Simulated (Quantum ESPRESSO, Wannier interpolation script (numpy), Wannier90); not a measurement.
# 2H PtSe2 monolayer: spin Hall conductivity from Wannier functions, part 2 of 2

Aim: the intrinsic spin Hall conductivity of 2H PtSe2 monolayer and its change with filling.

Quantum ESPRESSO and Wannier90; PBE, plane waves, spinors with spin–orbit coupling; Wannier interpolation.

So far. Step 3 (Relaxation): Over 10 geometries the lattice constant goes from 3.432 to 3.545 Å and the thickness between the outer atoms from 3.20 to 3.05 Å; the total force ends at 0.001 eV/Å. Step 4 (The state with spin–orbit coupling): The run, held to time reversal, converged; its Fermi energy lies at 1.65 eV on this program's zero.

### 8. Wannier90

Level of this step: PBE plane-wave DFT on spinors with spin-orbit coupling, PseudoDojo norm-conserving fully relativistic potentials; Wannier functions (Wannier90).

The subspace is chosen for smoothness across the zone with the frozen states kept; with no localisation steps the functions are the projections of the trial orbitals on that subspace.

File w.win:

```
num_wann = 28
num_bands = 94
exclude_bands = 1-28
dis_win_max = 21.16
dis_froz_max = 4.38
dis_num_iter = 40
dis_conv_tol = 1e-7
dis_mix_ratio = 0.8
num_iter = 0
conv_tol = 1e-6
conv_window = 4
num_print_cycles = 50
guiding_centres = true
spinors = true
spn_formatted = true
write_u_matrices = true
begin projections
f=-0.000000,-0.000000,0.500000:s;d
f=0.333333,0.666667,0.593425:s;p
f=0.333333,0.666667,0.406575:s;p
end projections
begin unit_cell_cart
ang
 3.54544095 0.00000000 0.00000000
 -1.77272047 3.07044193 0.00000000
 0.00000000 0.00000000 16.32000000
end unit_cell_cart
begin atoms_frac
Pt -0.00000000 -0.00000000 0.50000000
Se 0.33333333 0.66666667 0.59342497
Se 0.33333333 0.66666667 0.40657503
end atoms_frac
mp_grid = 5 5 1
begin kpoints
 0.0000000000 0.0000000000 0.0000000000
 0.0000000000 0.2000000000 0.0000000000
 0.0000000000 0.4000000000 0.0000000000
 ... (the rest of the uniform mesh)
end kpoints
```

Launch:

```bash
$ OMP_NUM_THREADS=1 mpirun -n 4 wannier90.x w > wannier90.out
```

Log:

```text
[excerpt: banners, tables of k-points and intermediate centres left out]
                                    SYSTEM
                                    ------
                              Lattice Vectors (Ang)
                    a_1     3.545441   0.000000   0.000000
                    a_2    -1.772720   3.070442   0.000000
                    a_3     0.000000   0.000000  16.320000
                   Unit Cell Volume:     177.66067  (Ang^3)
                        Reciprocal-Space Vectors (Ang^-1)
                    b_1     1.772187   1.023173  -0.000000
                    b_2     0.000000   2.046346   0.000000
                    b_3     0.000000  -0.000000   0.384999
 *----------------------------------------------------------------------------*
 |   Site       Fractional Coordinate          Cartesian Coordinate (Ang)     |
 +----------------------------------------------------------------------------+
 | pt   1   0.00000   0.00000   0.50000   |    0.00000   0.00000   8.16000    |
 | se   1   0.33333   0.66667   0.59342   |   -0.00000   2.04696   9.68470    |
 | se   2   0.33333   0.66667   0.40658   |   -0.00000   2.04696   6.63530    |
 *----------------------------------------------------------------------------*
                                ------------
[... cut ...]
  WF centre and spread   10  (  0.000000, -0.045602,  8.160000 )     1.04233725
  WF centre and spread   11  (  0.000000,  0.045613,  8.160000 )     1.04233799
  WF centre and spread   12  (  0.000000,  0.045613,  8.160000 )     1.04233799
  WF centre and spread   13  ( -0.000016,  2.046971,  9.668955 )     1.13005447
  WF centre and spread   14  ( -0.000016,  2.046971,  9.668955 )     1.13005447
  WF centre and spread   15  ( -0.000001,  2.046962,  9.714171 )     1.94174098
  WF centre and spread   16  ( -0.000001,  2.046962,  9.714171 )     1.94174098
  WF centre and spread   17  (  0.000016,  2.056840,  9.636931 )     1.90926881
  WF centre and spread   18  (  0.000016,  2.056840,  9.636931 )     1.90926881
  WF centre and spread   19  ( -0.000000,  2.036716,  9.636932 )     1.90927899
  WF centre and spread   20  ( -0.000000,  2.036716,  9.636932 )     1.90927899
  WF centre and spread   21  ( -0.000016,  2.046971,  6.651045 )     1.13005447
  WF centre and spread   22  ( -0.000016,  2.046971,  6.651045 )     1.13005447
  WF centre and spread   23  ( -0.000001,  2.046962,  6.605829 )     1.94174098
  WF centre and spread   24  ( -0.000001,  2.046962,  6.605829 )     1.94174098
  WF centre and spread   25  (  0.000016,  2.056840,  6.683069 )     1.90926881
  WF centre and spread   26  (  0.000016,  2.056840,  6.683069 )     1.90926881
  WF centre and spread   27  ( -0.000000,  2.036716,  6.683068 )     1.90927899
  WF centre and spread   28  ( -0.000000,  2.036716,  6.683068 )     1.90927899
  Sum of centres and spreads ( -0.000027, 32.750076,228.480000 )    41.76222697
         Spreads (Ang^2)       Omega I      =    31.490657278
        ================       Omega D      =     0.028953072
                               Omega OD     =    10.242616622
    Final Spread (Ang^2)       Omega Total  =    41.762226972
 Writing checkpoint file w.chk... done
 *---------------------------------------------------------------------------*
 |                               PLOTTING                                    |
 *---------------------------------------------------------------------------*
 *===========================================================================*
 *===========================================================================*
 All done: wannier90 exiting
```

Wannier90's subspace iteration was stopped at its cap, which is common practice; the check of the interpolation is the first test of the model.

This step gave:

| Item | Value |
| --- | --- |
| gauge-invariant spread | 31.49 Å² |
| diagonal spread | 0.02895 Å² |
| off-diagonal spread | 10.24 Å² |
| total spread | 41.76 Å² |

### 9. Check of the interpolation

Before any sum the model is held against the path.

File w.win:

```
(the same file with)
geninterp = true
```

Launch:

```bash
$ OMP_NUM_THREADS=1 postw90.x w > geninterp.out
```

Log:

```text
[excerpt: banners, tables of k-points and intermediate centres left out]
                                    SYSTEM
                                    ------
                              Lattice Vectors (Ang)
                    a_1     3.545441   0.000000   0.000000
                    a_2    -1.772720   3.070442   0.000000
                    a_3     0.000000   0.000000  16.320000
                   Unit Cell Volume:     177.66067  (Ang^3)
                        Reciprocal-Space Vectors (Ang^-1)
                    b_1     1.772187   1.023173  -0.000000
                    b_2     0.000000   2.046346   0.000000
                    b_3     0.000000  -0.000000   0.384999
 *----------------------------------------------------------------------------*
 |   Site       Fractional Coordinate          Cartesian Coordinate (Ang)     |
 +----------------------------------------------------------------------------+
 | pt   1   0.00000   0.00000   0.50000   |    0.00000   0.00000   8.16000    |
 | se   1   0.33333   0.66667   0.59342   |   -0.00000   2.04696   9.68470    |
 | se   2   0.33333   0.66667   0.40658   |   -0.00000   2.04696   6.63530    |
 *----------------------------------------------------------------------------*
 *-------------------------------- POSTW90 -----------------------------------*
 |  Number of Wannier Functions               :                28             |
 |  Number of electrons per state             :                 1             |
 |  Scissor shift applied to conduction bands :             0.000             |
 |  Number of valence bands                   :       not defined             |
 |  Fermi energy (eV)                         :             0.000             |
 |  Output verbosity (1=low, 5=high)          :                 1             |
[... cut ...]
 *----------------------------------------------------------------------------*
 *----------------------------------------------------------------------------*
 *------------------------Generic Band Interpolation--------------------------*
 |  Compute Properties at given k-points      :                 T             |
 |  Calculate band gradients                  :                 F             |
 |  Write data into a single file             :                 T             |
 *----------------------------------------------------------------------------*
 *---------------------------------- K-MESH ----------------------------------*
 +----------------------------------------------------------------------------+
 |                    Distance to Nearest-Neighbour Shells                    |
 |                    ------------------------------------                    |
 |          Shell             Distance (Ang^-1)          Multiplicity         |
 |          -----             -----------------          ------------         |
 +----------------------------------------------------------------------------+
 | The b-vectors are chosen automatically                                     |
 | The following shells are used:                       1,  2                 |
 +----------------------------------------------------------------------------+
 |                        Shell   # Nearest-Neighbours                        |
 |                        -----   --------------------                        |
 |                          1               2                                 |
 |                          2               6                                 |
 +----------------------------------------------------------------------------+
 | Completeness relation is fully satisfied [Eq. (B1), PRB 56, 12847 (1997)]  |
 +----------------------------------------------------------------------------+
 |                  b_k Vectors (Ang^-1) and Weights (Ang^2)                  |
 |                  ----------------------------------------                  |
 |            No.         b_k(x)      b_k(y)      b_k(z)        w_b           |
 |            ---        --------------------------------     --------        |
 +----------------------------------------------------------------------------+
 |                           b_k Directions (Ang^-1)                          |
 |                           -----------------------                          |
 |            No.           x           y           z                         |
 |            ---        --------------------------------                     |
 +----------------------------------------------------------------------------+
 Reading restart information from file w.chk :
 written on   at 00:10:55 ... done
 *---------------------------------------------------------------------------*
 |                      Generic Band Interpolation routines                  |
 *---------------------------------------------------------------------------*
 |                                All done.                                  |
 *---------------------------------------------------------------------------*
 *===========================================================================*
 *===========================================================================*
 All done: postw90 exiting
```

Wannier model against the run's bands. The electronic bands at the labelled points (eV, zero at the Fermi level; # counts the bands kept):

```
point    #13    #14    #15    #16   #17   #18   #19   #20
    Γ   0.44   0.44   0.72   0.72  0.86  0.86  0.99  0.99
    M  -1.97  -1.97  -1.44  -1.44  0.96  0.96  1.33  1.33
    K  -2.76  -2.69  -1.14  -0.41  0.16  0.37  1.05  1.26
    Γ   0.44   0.44   0.72   0.72  0.86  0.86  0.99  0.99
```

The same for DFT:

```
point    #13    #14    #15    #16   #17   #18   #19   #20
    Γ   0.44   0.44   0.72   0.72  0.86  0.86  0.99  0.99
    M  -1.99  -1.99  -1.47  -1.47  0.98  0.98  1.36  1.36
    K  -2.75  -2.68  -1.08  -0.34  0.20  0.41  1.04  1.25
    Γ   0.44   0.44   0.72   0.72  0.86  0.86  0.99  0.99
```

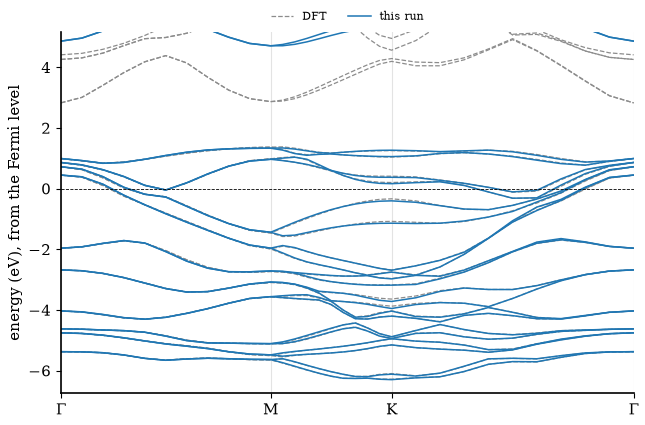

Electronic bands along the path; dashed: DFT.

Numbers from this step:

* miss along the path near the Fermi energy, r.m.s.: 0.0203 eV
* miss along the path near the Fermi energy, largest: 0.0671 eV

### 10. Berry-phase sums

Now the model is summed over the zone. Several meshes show the convergence; the finer ones use the symmetry of the state to skip equivalent points.

A script takes Wannier90's subspace and gauge as they are, with no iterations of its own, and reads the exact spin matrices. Pairs of states closer than 0.02 eV are damped in the spin and orbital sums (the key broadening serves the optics alone). Meshes are rounded to multiples of the Wannier mesh, and the results are averaged over the point group, which imposes its zeros and equalities. The cell holds 16.3 Å along the normal, vacuum included. Logs give S/cm of that cell; tables and results give the sheet's conductance, and components with a current or field along the normal have no meaning.

File berry.in:

```
seed = w
model = wannier90
reduce_mesh = true
fermi_energy = 1.65375
temperature = 100
threads = 4
electrons = 22
meshes = 55 55 1  115 115 1  170 170 1
outer_window = -13.71 21.16
frozen_window = -13.71 4.38
broadening = 0.2
plane = -0.5 -0.5 -0.0  1 0 0  0 1 0
plane_points = 61
node_window = 0.2
node_mesh = 14
filled_bands = 22
```

Launch:

```bash
$ python berry.py berry.in
```

Log:

```text
Wannier interpolation of Berry-phase quantities

 bands 94, functions 28, k-points 25 (5 5 1), neighbours 8
 states in the outer window: 78 to 92; frozen: 26 to 26
 subspace: Omega_I = 31.4907 A^2 [...]; least singular value of the projections 3.89e-01; [...]; share on the trial orbitals 0.9677
 total spread 41.7622 A^2
   n      centre (A)                     spread (A^2)
   1    0.0000    0.0000    8.1600     1.9841
   2    0.0000    0.0000    8.1600     1.9841
   3    0.0000    0.0000    8.1600     1.0163
   4    0.0000    0.0000    8.1600     1.0163
   5    0.0000   -0.0031    8.1600     1.0077
   6    0.0000   -0.0031    8.1600     1.0077
[...]
sums are averaged over 24 operations of the point group (12 with time reversal)
 Fermi level of the model for 22 electrons at 100 K: 1.6298 eV (-24 meV from the typed one)
 model ready after 1 s

 anomalous Hall conductivity at the Fermi level (S/cm)
   mesh            T = 0: yz          zx          xy    |  T: yz          zx          xy       seconds   points summed
   55   55    1          0.0         0.0         0.0  |         0.0         0.0         0.0       1.0      3025
  115  115    1          0.0         0.0         0.0  |         0.0         0.0         0.0       0.5      1400
  170  170    1          0.0         0.0         0.0  |         0.0         0.0         0.0       1.0      2850
 mesh 55 55 1: spin Hall z:xy x:yz y:zx      69.4     -13.1      33.2; orbital     828.7    -261.8     160.3; Nernst   0.000   0.000   0.000
 mesh 115 115 1: spin Hall z:xy x:yz y:zx      68.8     -12.5      33.6; orbital     833.7    -264.5     157.0; Nernst   0.000   0.000   0.000
 mesh 170 170 1: spin Hall z:xy x:yz y:zx      68.1     -12.9      33.9; orbital     833.4    -264.8     157.4; Nernst   0.000   0.000   0.000
 largest part removed by the averaging on the shifted mesh 55 55 1 (noise of model and mesh): ahc 1, shc 5, ohc 13

 at the Fermi level, T = 100 K: states below 22.000, density of states 2.556 /eV a cell
[...]
plasma energies xx yy zz (eV):    2.860    2.860    0.000
[...]
spin Hall conductivity ((hbar/e) S/cm); rows current, columns field
   x         0.0        0.0        0.0
             0.0        0.0      -12.9
             0.0      -33.9        0.0
   y         0.0        0.0       12.9
             0.0        0.0        0.0
            33.9        0.0        0.0
   z         0.0       68.1        0.0
           -68.1        0.0        0.0
             0.0        0.0        0.0
 orbital (atom-centred) Hall conductivity ((hbar/e) S/cm); rows current, columns field
   x         0.0        0.0        0.0
             0.0        0.0     -264.8
             0.0     -157.4        0.0
   y         0.0        0.0      264.8
             0.0        0.0        0.0
           157.4        0.0        0.0
   z         0.0      833.4        0.0
          -833.4        0.0        0.0
             0.0        0.0        0.0
[...]
curvature map on 61 x 61 points: largest |Omega| x y z (A^2)        0.0        0.0       26.3

 touching points of neighbouring bands within 0.2 eV: 4 found (0 s; the search isn't exhaustive)
    k (fractional)              lower band  E-EF (eV)  Chern number
  -0.2319   0.2319   0.0000       21      -0.189 line or unresolved
   0.2356  -0.2356   0.0000       21      -0.197 line or unresolved
  -0.2738   0.2738   0.0000       23       0.075 line or unresolved
   0.2843  -0.2843   0.0000       23       0.130 line or unresolved

 hybrid Wannier centres of the lowest 22 bands of the model
   normal  place   least direct gap (eV)   Z2
   b3      0.0          0.001      not separated

 done after 6 s
```

Run time: 6.3 s. Hardware: 4 threads; peak memory 0.19 GiB; 14 s of CPU time.

Counting electrons on the dense mesh moves the Fermi energy by -24 meV from the typed one; the mesh and smearing of the self-consistent run and the miss of the model all enter. All sums of the script use the moved value.

The model follows the run's bands within 1.5 eV of the Fermi energy to 20 meV r.m.s. and 67 meV at worst, inside the 50 and 400 meV that were set as limits.

On the meshes from coarse to fine the spin Hall component z:xy at 100 K reads 0.292, 0.290 and 0.287 (hbar/e) e²/h. The last step changes it by about 1 %, so at the Fermi energy the sum has settled for this model.

Hybrid Wannier centre against k along the second vector; 7 of 22 lines; values in fraction of the first vector:

```
k along the second vector      1      2      3      4      5      6      7
                      0.0      0      0  0.055  0.055  0.102  0.102  0.228
                      0.2  0.003  0.019  0.063   0.09  0.122  0.163  0.179
                      0.4      0  0.007  0.007  0.096  0.096  0.228  0.229
                      0.6      0  0.007  0.007  0.096  0.096  0.228  0.229
                      0.8  0.003  0.019  0.063   0.09  0.122  0.163  0.179
                      1.0      0      0  0.055  0.055  0.102  0.102  0.228
```

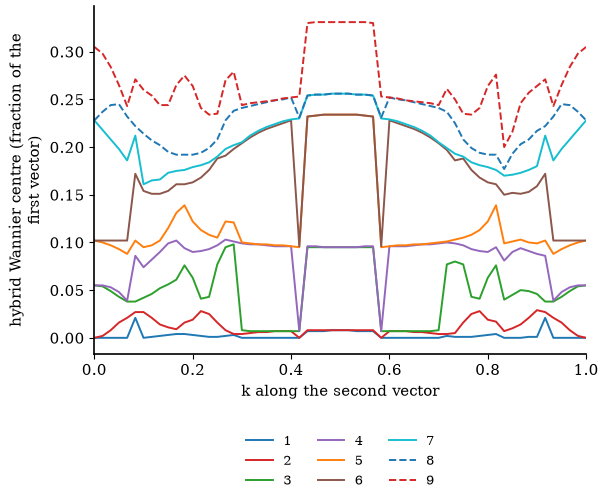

Hybrid Wannier centre, plotted against k along the second vector.

The lowest 22 bands of the model come within 1.2 meV of the next, too close against the model's miss for its index to be trusted.

T = 100 K, mesh [170, 170, 1]. The spin Hall conductivity, z:xy by shift of the Fermi energy, zero at the neutral filling:

```
shift of the Fermi energy (eV)  spin Hall conductivity, z:xy ((hbar/e) e²/h)
                          -1.4                                         0.717
                          -1.2                                         0.479
                          -1.0                                         0.448
                          -0.8                                         0.567
                          -0.6                                         0.570
                          -0.4                                         0.663
                          -0.2                                         0.294
                           0.0                                         0.287
                           0.2                                         0.572
                           0.4                                         0.979
                           0.6                                          1.29
                           0.8                                          1.45
                           1.0                                         0.899
                           1.2                                         0.547
                           1.4                                        -0.037
```

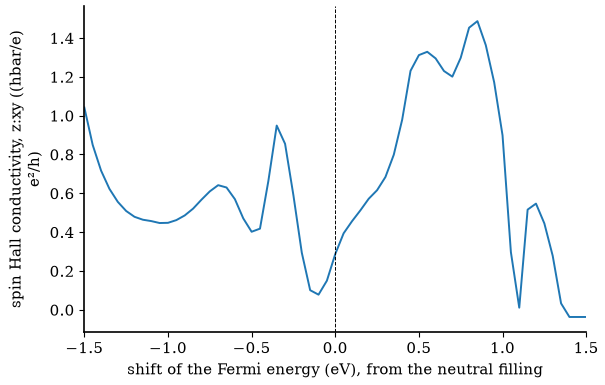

Spin Hall conductivity, z:xy against shift of the Fermi energy.

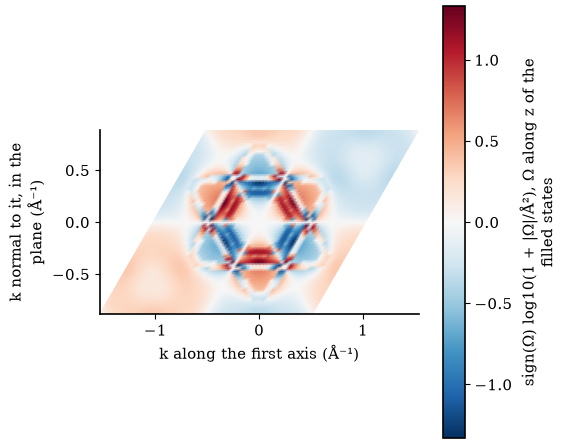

Sign(Ω) log10(1 + |Ω|/Å²), Ω along z of the filled states over k along [1.0, 0.0, 0.0] and k along [0.0, 1.0, 0.0].

### 11. By hand

The log gives 68.1 (ħ/e) × S/cm for a cell 16.32 Å high. A sheet's conductance is that value times the height: 68.1 S/cm × 16.32×10⁻⁸ cm = 1.111×10⁻⁵ S. One quantum is e²/h = 3.874×10⁻⁵ S, so the sheet carries 0.287 (ħ/e) × e²/h, whatever the vacuum.

### 12. Summary of results

```
spin Hall conductivity z:xy (spin:current,field) at 100 K : 0.287 (hbar/e) e²/h
Wannier functions                                         : 28, miss along the path 20 meV r.m.s. near the Fermi energy
```

What this shows: The spin Hall conductivity z:xy is 0.287 (hbar/e) e²/h. Within ±1.0 eV this spin Hall component is largest in size, about 1.5, with the Fermi energy shifted by 0.85 eV; away from zero shift the mesh wasn't checked. The curvature on the map reaches about 26 Å². Only the intrinsic part is computed; wherever there are carriers, scattering adds side-jump and skew parts of either sign.

[Logs and program files are shortened in this print: banners, set-up blocks, solver, clock and traceback lines can be left out without a mark of their own.]

[Logs are printed without paths, hosts, clocks, repeated set-up lines and the standing remarks that a program may print on its own settings, such as how far it seeks lower states.]

[Hosts, paths, dates, database ids (printed as entryN), source tags and the programs' standing remarks are cut or masked in the printed files.]

[Where a cell is said to come from a database of computed structures, the database is the Materials Project.]

[Lattice constants of own cells that a recipe calls measured were typed without a cited source.]

[This study's Quantum ESPRESSO runs used version 7.5.]
